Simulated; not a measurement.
# Si: how far functionals differ on the gap

Si (space group Fd3̄m, No. 227); a = 5.444 Å. Every run used the same cell, in the unnamed code. It was relaxed with r²SCAN.

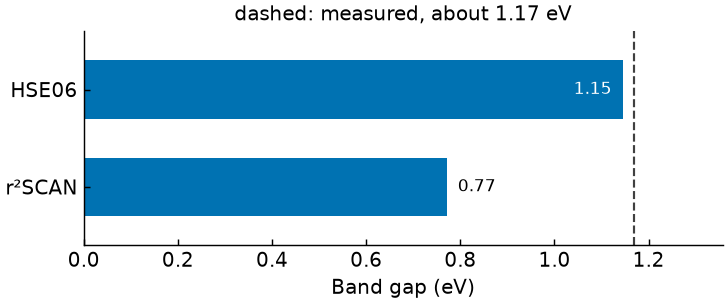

r²SCAN gives the smallest gap, 0.77 eV, and HSE06 the largest, 1.15 eV. Beside the measured gap of about 1.17 eV, r²SCAN lies 34 % too low and HSE06 2 % too low. Both place the valence top at Γ and the conduction bottom between Γ and X.

Unless a measurement is named, the values are calculated.

Measured cost of this study's runs, whether or not they are used above (unnamed code, r2SCAN, Si, 2 atoms, cutoff 500 eV), all on 4 threads of Arm Neoverse V1, shared host:

| run | k-mesh | dense mesh | runs | wall time |
| --- | --- | --- | --- | --- |
| SCF | 6×6×6 | – | 1 | 1.1 s |
| cell relaxation | 8×8×8 | – | 2 | 1.4 to 2.5 s each |
| SCF, dense-mesh levels and bands, from a saved state | 8×8×8 | 14×14×14 | 1 | 1.7 s |
| SCF and states at listed k-points, from a saved state | 8×8×8 | – | 3 | 0.88 to 1.5 s each |

Each time is that of one step. Some steps read the files of earlier runs, which need not all be listed here.
